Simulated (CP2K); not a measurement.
**A workflow on C2H6SiTe (SMILES [TeH][SiH]1CC1)**

Wanted: a structure relaxation (singlet C2H6SiTe, PM3), then energy and gradient (doublet C2H6SiTe+, PM3), then a geometry optimisation (doublet C2H6SiTe+, PM3), then energy and forces (singlet C2H6SiTe, PM3) of C2H6SiTe. 

Program for the calculation: CP2K 2026.2.

1 further run of the same task is left out (set aside as unsound or not needed).

## (1) The system as given

C2H6SiTe has 10 atoms, charge 0, and is taken as a singlet. As SMILES, `[TeH][SiH]1CC1`. Geometry: a GFN2-xTB relaxation, a rough one for these elements and not checked as a minimum. This is one conformer, not always the lowest. The run starts from this shape.

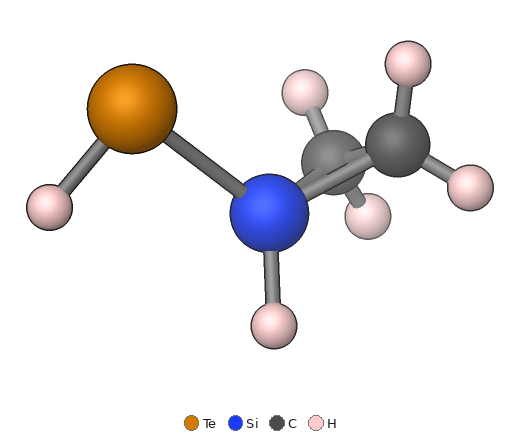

Viewed from a chosen angle; tellurium orange, silicon blue, carbon dark grey, hydrogen pink.

## (2) A geometry optimisation at PM3 (run 1)

The input, molecule.xyz:

```xyz
10

Te    -1.238800     1.392160    -2.041080
Si    -0.619020     0.437270     0.154750
C      0.384130    -1.153260     0.246100
C      1.212880     0.124510     0.423750
H     -2.829380     1.328220    -1.623790
H     -1.399920     0.788010     1.329580
H      0.320830    -1.790760     1.115790
H      0.591830    -1.725940    -0.647250
H      1.927870     0.335210    -0.359100
H      1.649580     0.264580     1.401250
```

The input, mol.inp:

```
&GLOBAL
  PROJECT_NAME mol
  RUN_TYPE GEO_OPT
  PRINT_LEVEL LOW
&END GLOBAL

&FORCE_EVAL
  METHOD QS
  &DFT
    CHARGE 0
    MULTIPLICITY 1
    # Quickstep
    &QS
      METHOD PM3
      EPS_DEFAULT 1.0E-10
      &SE
        &COULOMB
          CUTOFF [angstrom] 50
          RC_RANGE [angstrom] 0
        &END COULOMB
        &EXCHANGE
          CUTOFF [angstrom] 50
          RC_RANGE [angstrom] 0
        &END EXCHANGE
      &END SE
    &END QS
    &POISSON
      PERIODIC NONE
      POISSON_SOLVER ANALYTIC
    &END POISSON
    &SCF
      SCF_GUESS ATOMIC
      EPS_SCF 1.0E-07
      MAX_SCF 100
      ADDED_MOS 2
      &DIAGONALIZATION
        ALGORITHM STANDARD
      &END DIAGONALIZATION
      &MIXING
        METHOD DIRECT_P_MIXING
        ALPHA 0.4
      &END MIXING
    &END SCF
    # extra output
    &PRINT
      &MOMENTS
        PERIODIC F
        REFERENCE COM
        MAX_MOMENT 1
      &END MOMENTS
      &MULLIKEN OFF
      &END MULLIKEN
      &HIRSHFELD OFF
      &END HIRSHFELD
    &END PRINT
  &END DFT
  # atoms, cell and kinds
  &SUBSYS
    &CELL
      ABC [angstrom] 20.8 19.2 19.4
      PERIODIC NONE
    &END CELL
    &TOPOLOGY
      COORD_FILE_NAME molecule.xyz
      COORD_FILE_FORMAT XYZ
      &CENTER_COORDINATES
      &END CENTER_COORDINATES
    &END TOPOLOGY
  &END SUBSYS
&END FORCE_EVAL

# ionic moves
&MOTION
  &GEO_OPT
    OPTIMIZER BFGS
    MAX_ITER 100
    MAX_FORCE 4.5E-04
    RMS_FORCE 3.0E-04
  &END GEO_OPT
  &PRINT
    &TRAJECTORY
      &EACH
        GEO_OPT 1
      &END EACH
    &END TRAJECTORY
    &FORCES ON
      &EACH
        GEO_OPT 1
      &END EACH
    &END FORCES
    &RESTART OFF
    &END RESTART
    &RESTART_HISTORY OFF
    &END RESTART_HISTORY
  &END PRINT
&END MOTION
```

Run with:

```sh
OMP_NUM_THREADS=1 cp2k.psmp mol.inp > mol.out
```

What it wrote:

```text
CP2K| version string:                                       CP2K version 2026.2
[...]
 GLOBAL| Method name                                                        CP2K
[...]
 GLOBAL| Run type                                                        GEO_OPT
[...]
                             - Atoms:                                         10
[...]
                             - Spherical basis functions:                     22
[...]
 Number of electrons:                                                         24
[...]
     1 P_Mix/Diag. 0.40E+00    0.0     0.92175616       -15.9247256697 -1.59E+01
[...]
  *** SCF run converged in    27 steps ***
[...]
 ENERGY| Total FORCE_EVAL ( QS ) energy [hartree]            -20.961594333319464
[...]
 OPT| Step number                                                              0
[...]
 OPT| Total energy [hartree]                                      -20.9615943333
[...]
 OPT| Step number                                                             13
[...]
 OPT| Total energy [hartree]                                      -20.9702337778
[...]
 OPT| Step number                                                             14
[...]
 OPT| Total energy [hartree]                                      -20.9702342872
[...]
 ***                    GEOMETRY OPTIMIZATION COMPLETED                      ***
[...]
    14 DIIS/Diag.  0.78E-07    0.0     0.00000007       -20.9702342872 -2.13E-14
  *** SCF run converged in    14 steps ***
  Core-core repulsion energy [eV]:                           1202.29404332349236
  Core Hamiltonian energy [eV]:                              -861.47628497306516
  Two-electron integral energy [eV]:                        -1822.89370620401428
  Electronic energy [eV]:                                   -1772.92313807507230
  Total energy [eV]:                                         -570.62909475157983
  Atomic reference energy [eV]:                               571.89803477699274
  Heat of formation [kcal/mol]:                                29.26245447030503
[...]
 SE_DIPOLE| Moment [Debye]         -0.70135791       0.43750877      -0.67789155
 SE_DIPOLE| Derivative [a.u.]       0.00000000       0.00000000       0.00000000
 ENERGY| Total FORCE_EVAL ( QS ) energy [hartree]            -20.970234287224343
[...]
```

Run time: 1.6 s. Hardware: 1 thread of AMD EPYC 7R43 (Zen 3), shared host; peak memory 0.18 GiB.

Step by step:

```
step  energy from the first frame kept (eV)  largest force (eV/Å)
   1                                 0.0000                1.0457
   2                                -0.0487                0.6146
   3                                -0.0580                0.2735
   4                                -0.0603                0.1084
   5                                -0.0611                0.0912
   6                                -0.0615                0.0788
   7                                -0.0620                0.0456
   8                                -0.0622                0.0306
   9                                -0.0624                0.0244
  10                                -0.0625                0.0257
  11                                -0.0626                0.0278
  12                                -0.0627                0.0198
  13                                -0.0628                0.0083
  14                                -0.0628                0.0057
  15                                -0.0628                0.0057
```

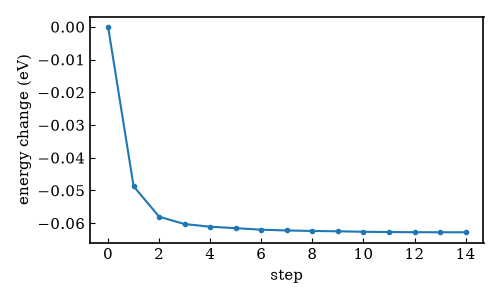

Energy along the run.

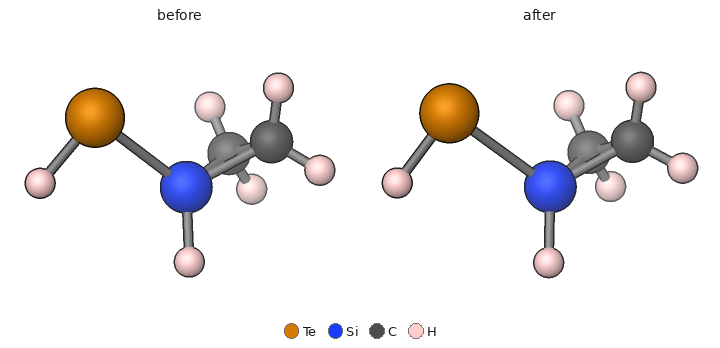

Before and after, at one scale.

After the run. Bond lengths: Te1–Si2 2.656 Å, Si2–C3 1.827 Å, Si2–C4 1.827 Å, C3–C4 1.505 Å, Te1–H5 1.677 Å, Si2–H6 1.481 Å, C3–H7 1.095 Å, C3–H8 1.095 Å, C4–H9 1.095 Å, C4–H10 1.095 Å. Some angles: Te1–Si2–C3 117.8°, Te1–Si2–C4 116.5°, C3–Si2–C4 48.7°, Si2–C3–C4 65.7°, Si2–C4–C3 65.7°, Te1–Si2–H6 115.3°, C3–Si2–H6 121.2°, C4–Si2–H6 121.2°, Si2–Te1–H5 88.4°, Si2–C3–H7 121.8°.

## (3) The doublet cation: energy and gradient at PM3 (run 2)

The input, molecule.xyz:

```xyz
10

Te     9.560908    11.190590     7.865974
Si    10.286557    10.232850    10.234373
C     11.236708     8.672931    10.266412
C     12.068936     9.910775    10.470493
H      7.966351    11.125569     8.379972
H      9.421305    10.627946    11.369903
H     11.170159     7.973200    11.106365
H     11.430393     8.089137     9.360494
H     12.812145    10.140127     9.699884
H     12.554110    10.029867    11.445253
```

The input, run.inp:

```
&FORCE_EVAL
  METHOD QS
  &DFT
    CHARGE 1
    MULTIPLICITY 2
    SPIN_POLARIZED T
    &QS
      METHOD PM3
      EPS_DEFAULT 1.0E-10
      &SE
        &COULOMB
          CUTOFF [angstrom] 50
          RC_RANGE [angstrom] 0
        &END COULOMB
        &EXCHANGE
          CUTOFF [angstrom] 50
          RC_RANGE [angstrom] 0
        &END EXCHANGE
      &END SE
    &END QS
    &POISSON
      PERIODIC NONE
      POISSON_SOLVER ANALYTIC
    &END POISSON
    &SCF
      SCF_GUESS ATOMIC
      EPS_SCF 1.0E-07
      MAX_SCF 30
      &OT ON
        MINIMIZER DIIS
        PRECONDITIONER FULL_ALL
      &END OT
      &OUTER_SCF
        EPS_SCF 1.0E-07
        MAX_SCF 5
      &END OUTER_SCF
    &END SCF
    &PRINT
      &MOMENTS
        PERIODIC F
        REFERENCE COM
        MAX_MOMENT 1
      &END MOMENTS
      &MO_CUBES
        NLUMO 3
        NHOMO -1
        WRITE_CUBE F
      &END MO_CUBES
      &HIRSHFELD OFF
      &END HIRSHFELD
    &END PRINT
  &END DFT
  &SUBSYS
    &CELL
      ABC [angstrom] 20.8 19.2 19.6
      PERIODIC NONE
    &END CELL
    &TOPOLOGY
      COORD_FILE_NAME molecule.xyz
      COORD_FILE_FORMAT XYZ
      &CENTER_COORDINATES
      &END CENTER_COORDINATES
    &END TOPOLOGY
  &END SUBSYS
  &PRINT
    &FORCES ON
    &END FORCES
  &END PRINT
&END FORCE_EVAL

&GLOBAL
  PROJECT_NAME run
  RUN_TYPE ENERGY_FORCE
  PRINT_LEVEL MEDIUM
&END GLOBAL
```

Run with:

```sh
OMP_NUM_THREADS=1 cp2k.psmp -i run.inp > run.out 2>&1
```

What it wrote:

```text
CP2K| version string:                                       CP2K version 2026.2
[...]
 GLOBAL| Method name                                                        CP2K
[...]
 GLOBAL| Run type                                                   ENERGY_FORCE
[...]
                             - Atoms:                                         10
[...]
                             - Spherical basis functions:                     22
[...]
 Number of electrons:                                                         12
[...]
     1 OT DIIS     0.15E+00    0.0     0.17521949       -16.5974784034 -1.66E+01
[...]
     6 OT DIIS     0.15E+00    0.0     0.00000006       -20.6956104630 -7.39E-12
  *** SCF run converged in     6 steps ***
  Core-core repulsion energy [eV]:                           1202.29408993966354
  Core Hamiltonian energy [eV]:                              -818.09354587284611
  Two-electron integral energy [eV]:                        -1894.71348904390538
  Electronic energy [eV]:                                   -1765.45029039479891
  Total energy [eV]:                                         -563.15620045513538
  Atomic reference energy [eV]:                               571.89803477699274
  Heat of formation [kcal/mol]:                               201.59150448978482
[...]
 SE_DIPOLE| Moment [Debye]          0.16098639      -0.86349450       1.69785153
 SE_DIPOLE| Derivative [a.u.]       0.00000000       0.00000000       0.00000000
 *** WARNING in qs_scf_post_se.F:140 :: Printing of MO cube files not ***
 *** implemented for Semi-Empirical method.                           ***
 ENERGY| Total FORCE_EVAL ( QS ) energy [hartree]            -20.695610463028046
 FORCES| Atomic forces [hartree/bohr]
 FORCES|   Atom     x               y               z               |f|
 FORCES|      1 -4.78875158E-03  4.36182807E-03 -8.34921950E-03   1.05672680E-02
 FORCES|      2  1.28529623E-02 -1.28914137E-02  2.37370470E-02   2.99137859E-02
 FORCES|      3 -3.96687296E-03  5.87641655E-03 -4.68619154E-03   8.49874954E-03
 FORCES|      4 -4.78197714E-03  2.19191910E-03 -6.94064719E-03   8.70886893E-03
 FORCES|      5  5.80221187E-04  2.89711702E-04 -1.51953052E-03   1.65213876E-03
 FORCES|      6 -2.92161793E-03  2.67141084E-03 -5.33793144E-03   6.64573542E-03
 FORCES|      7 -9.86314697E-04 -1.54407509E-03  6.87686183E-04   1.95701222E-03
 FORCES|      8  1.35823047E-03 -1.71478110E-03  3.35718633E-04   2.21313606E-03
 FORCES|      9  2.07063977E-03 -8.71151049E-04  6.69563450E-04   2.34409224E-03
 FORCES|     10  5.83480559E-04  1.63013464E-03  1.40350490E-03   2.22881460E-03
 FORCES| Sum    -1.94289029E-16  2.77555756E-17 -2.01227923E-16
 FORCES| Total atomic force                                       2.81089445E-16
[...]
```

Run time: 2.4 s. Hardware: 1 thread of AMD EPYC 7R43 (Zen 3), shared host; peak memory 0.18 GiB.

(Continued in part 2 of 2.)
